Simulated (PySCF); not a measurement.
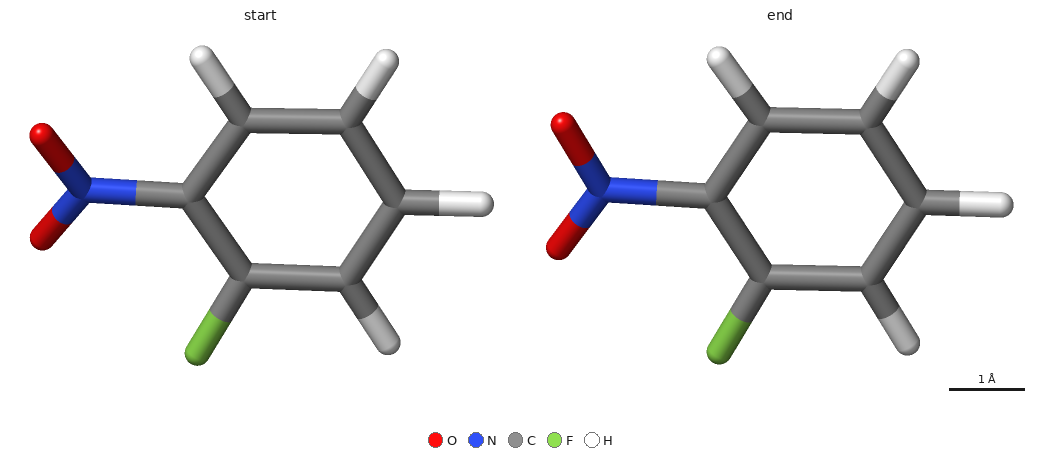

The structure of C$_{6}$H$_{4}$FNO$_{2}$ before (left) and after (right) a relaxation, at one scale.

Style: stick. Shown at a tilt.

The start comes from GFN2-xTB. Its atoms were then displaced at random by about 0.01 Å.

All numbers below come from PBE0-D3(BJ)/def2-SVP geometry optimisation, gas phase (PySCF 2.14.0, density-fitted response routines). 

Q: Summarise the run.

A: After 13 geometry steps the energy has fallen by 14.0 kJ/mol. The largest move after the best rigid fit is that of an O atom, 0.19 Å. Largest moves by element: O 0.19 Å, F 0.06 Å, H 0.05 Å, C 0.04 Å, N 0.02 Å. Among the contacts that change: C–N 1.409 → 1.467 Å, C–C 1.367 → 1.392 Å, C–F 1.341 → 1.316 Å, C–H 1.116 → 1.092 Å. Bond angles that change, for instance: C–C–C 116.4° → 120.0°, C–C–F 119.9° → 122.5°, C–C–C 121.9° → 119.5°.

The PBE0-D3(BJ)/def2-SVP geometry optimisation behind this (14 atoms in its input) needed 2.2 min (wall time) on one thread of Arm Neoverse V2, with a peak memory of 0.64 GiB. The host was shared with other jobs.
